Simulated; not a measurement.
**Run report: Ta, single-point calculation**

- system: Ta (Fd-3m, 2 atoms in the cell)
- method: DFT, LDA, dispersion d3bj, all-electron datasets made for the crystal

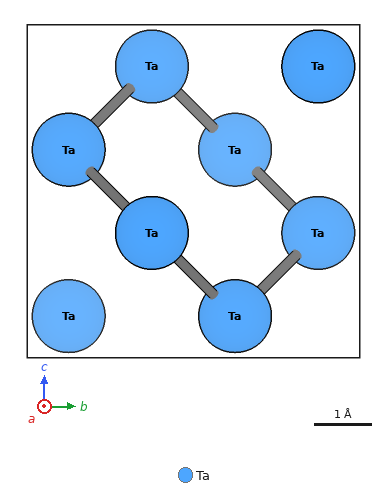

*The structure (ball-and-stick view of the cell 4 times as large as that of the calculation, set on its symmetry axes, along the a axis). An atom can appear more than once, as a periodic image.*

Input
```yaml
crystal:
  lattice:
    - [0.0, 2.9665721478, 2.9665721478]
    - [2.9665721478, 0.0, 2.9665721478]
    - [2.9665721478, 2.9665721478, 0.0]
  atoms:
    - { symbol: Ta, position: [-0.125, -0.125, -0.125] }
    - { symbol: Ta, position: [0.125, 0.125, 0.125] }
  symmetry: { detect: false }
kpoints:
  mp_grid: { grid: [13, 13, 13] }
scf:
  occupations: { method: fermi_dirac, width: 0.08 }
hamiltonian:
  xc: lda
  pseudopotentials: { kind: all_electron, datasets: crystal }
  dispersion: d3bj
output:
  forces: true
  stress: true
  eigenvalues: true
```

Command:
```bash
dft run input.yaml --threads 1 --pin off --max-ram 2048MiB --backend cpu --events-out ev --progress --plain --runs-dir out
```

What the program printed
```
Warning: the engine holds no damping parameters fitted to this dispersion correction and functional, so the run takes those fitted to pbe (hamiltonian.dispersion, under Limitations)
hamiltonian.pseudopotentials.datasets: crystal makes datasets for this crystal and solves the spheres of its atoms anew in each pass: cutoff 280.0 eV, the density's 1120.0 eV; recipe 7d7054011f6c.33, for an error of 0.50 meV an atom under PBE, 1.0 meV for the cell; an energy difference from a run of another recipe may be off by several times the error for the cell, under r2SCAN by more, where some 0.1 meV an atom stays at smaller errors; Ta in spheres of 1.281 Å, 13 of its electrons in bands, 14 on its site; only band paths and densities of states list, in semicore columns, the levels of the semicore shells that are solved separately: 4f of Ta
band count auto-derived: 21 (N_el = 26.0; filled up to band 13; 17 by the electrons, moments and atoms)
Engine: dft, aarch64-unknown-linux-gnu
Pseudopotentials: kind: all_electron
Pseudopotential: Ta, paw, valence charge 27, recommended cutoff 280 eV (normal), crystal/all_electron/lda/scalar/gaussian/Ta, Koelling and Harmon's equation, gaussian nucleus
Functional definition: SPW92
  exchange = slater_x
  correlation = pw_c
Error: memory limit exceeded: the `scf loop` phase needs 9.99 GiB against the run's memory maximum of 2.00 GiB; largest carriers: site augmentations 9.19 GiB, unmodelled-tail allowance 0.28 GiB, ion tables 0.25 GiB, wavefunctions 0.19 GiB, plane-wave basis 0.04 GiB; these 21 bands are the automatic count; the count by the electrons, moments and atoms is 17; an scf.n_extra_bands on which a cell solves 17 bands in all can need less memory (or more, where it leaves more of the atoms' orbitals to be made) and can leave out the levels over it with their charge, which can shift the free energy and, with no warning, what is differenced from one; wavefunction blocks cannot be spilled: a run that solves its atoms' spheres anew in each pass reads every wavefunction block at once
with nothing else changed it takes a maximum of at least 9.99 GiB, with nothing to spare, and 10.99 GiB leaves up to a tenth: --max-ram 10.99GiB where that set the maximum, else more of the term that did, and with no share typed, where 10.99 GiB is over 0.88 of the host's memory or its container's limit, a share of 0.88 or more that holds the maximum too (--max-ram-frac F), where one does; The budget is ten elevenths of this run's memory maximum, which was set by `override`, `--max-ram`. Only more of that lifts it, as far as the next of its terms, where there is one: `probe`, the memory found free on the host or within its container's limit (plus what this process already holds); `hard-limit-fraction`, `--max-ram-frac`'s share of the host's memory or its container's limit, at most the whole. Or run on fewer --threads (every phase holds memory for each worker), or reduce the deck (k-points, bands, cutoff, basis.xc_grid; a resume cannot: its deck is fixed); --dry-run prints the memory plan (there is none under scf.eigensolver.kind: dense, nor of a phonons: deck that is refused for the q-mesh of its integrals; under relax.cell it leaves out what runs after the relaxation; the manual's page Python interface lists what else it leaves out, under The engine at run.memory_plan())
```

Outcome

- outcome: refused by the program
- space group (tolerance 0.01 Å): Fd-3m (227)
- hardware: 1 thread of Arm Neoverse V2, 112 GiB of memory available, shared host

Diagnosis

Settings chosen away from the usual ones: hamiltonian.xc = "lda", hamiltonian.dispersion = "d3bj", crystal.symmetry = {"detect": false}. The program refused the input: “memory limit exceeded: the `scf loop` phase needs 9.99 GiB against the run's memory maximum of 2.00 GiB; largest carriers: site augmentations 9.19 GiB, unmodelled-tail allowance 0.28 GiB, ion tables 0.25 GiB, wavefunctions 0.19 GiB, plane-wave basis 0.04 GiB; these 21 bands are the automatic count; the count by the electrons, moments and atoms is 17 …”

Cost: the run behind this (2 atoms in its input) lasted 0.59 s of wall time on one thread of Arm Neoverse V2. The machine was shared, so the time is rough. The program was a development build.
